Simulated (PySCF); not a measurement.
**C$_{4}$H$_{6}$FOP: density, localisation and related maps**

Input file:

```
{"job": {"kind": "nmr", "xc": "PBE0", "basis": "pcSseg-1"}, "charge": 0, "multiplicity": 1}
C     -2.178376    -0.160607    -0.264543
C     -0.792702     0.335377    -0.191141
C      0.066015     1.138951    -0.836937
F      0.026365     1.903923    -1.925851
P      0.797621     0.508853     0.681569
C      1.982460    -0.846733     0.390187
O      1.020963     1.290485     1.898203
H     -2.670932    -0.036411     0.698916
H     -2.733071     0.383889    -1.027212
H     -2.186117    -1.223265    -0.508587
H      1.946273    -1.505635     1.256247
H      1.741472    -1.384798    -0.518752
H      2.975640    -0.403541     0.330173
```

Launched as:

```sh
OMP_NUM_THREADS=1 python probes_run.py task.json out
```

Geometry: GFN2-xTB.

The calculation used PBE0/pcSseg-1, SCF density, gas phase, non-relativistic (PySCF).

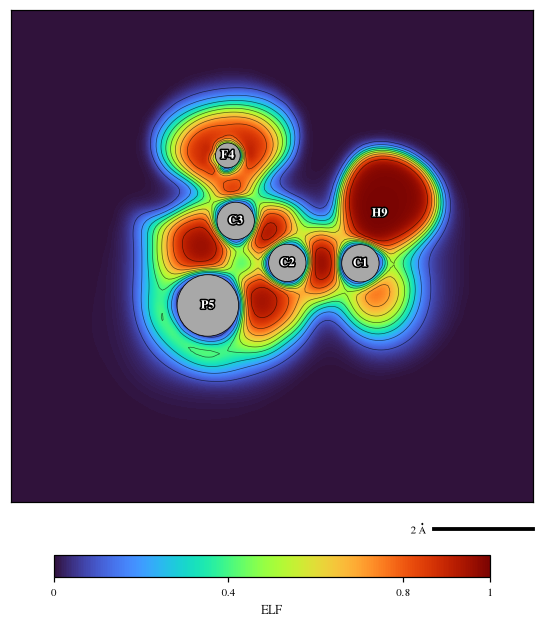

Figure 1. ELF on the plane of atoms C1, C2 and C3. Grey discs cover the atomic cores.

> Read the bonding off the picture.

- The plane passes through C, F, P and H nuclei.
- C–F (1.33 Å): the ELF peaks at about 0.85 between the atoms; a polar covalent bond.
- C–C (1.34 Å): the ELF peaks at about 0.90 between the atoms: a multiple bond.
- C–P (1.80 Å): the ELF peaks at about 0.75 between the atoms: a covalent bond.
- C–H (1.09 Å): the ELF climbs to about 1 towards the hydrogen, as it does in any bond to H: an ordinary covalent bond to hydrogen.
- C–C (1.47 Å): the ELF peaks at about 0.95 between the atoms; a covalent bond.
- The ELF also peaks beside F4, away from the bonds: lone-pair regions.

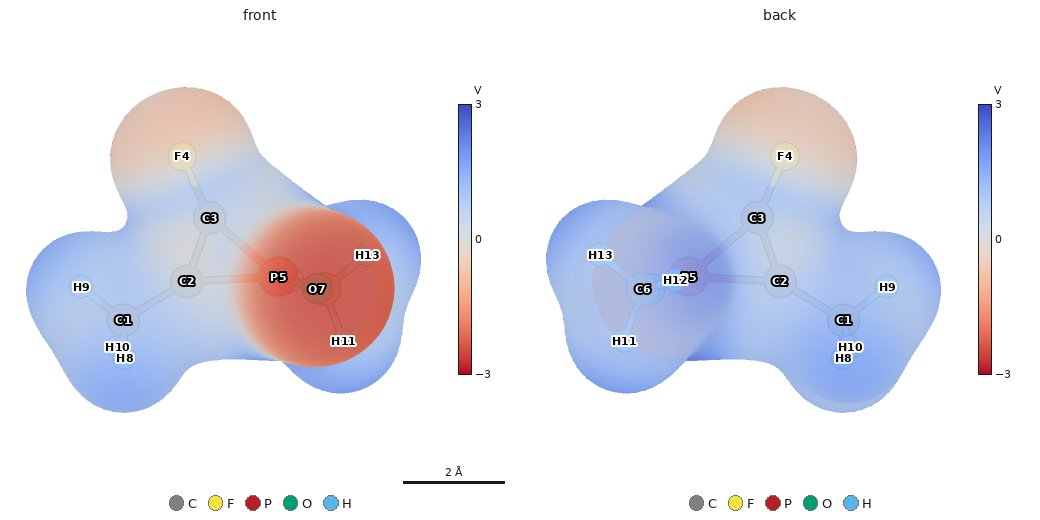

Figure 2. The electrostatic potential painted on the density surface at 0.004 e/bohr³, seen from the front and from behind; the colour scale runs from red (negative) to blue (positive).

> Where is the surface potential most negative and most positive?

The most negative region (about −2.4 V) lies over O7, the most positive (about +2.0 V) over P5. O7 is a likely acceptor of a hydrogen bond.

> What dipole moment does the calculation give?

Its dipole moment is 4.11 D.

Time and hardware: the PBE0/pcSseg-1 NMR shielding run behind this (13 atoms in its input) took 23 s on one thread of Arm Neoverse V1, with a peak memory of 0.72 GiB. The host was shared with other jobs, which can slow a run.
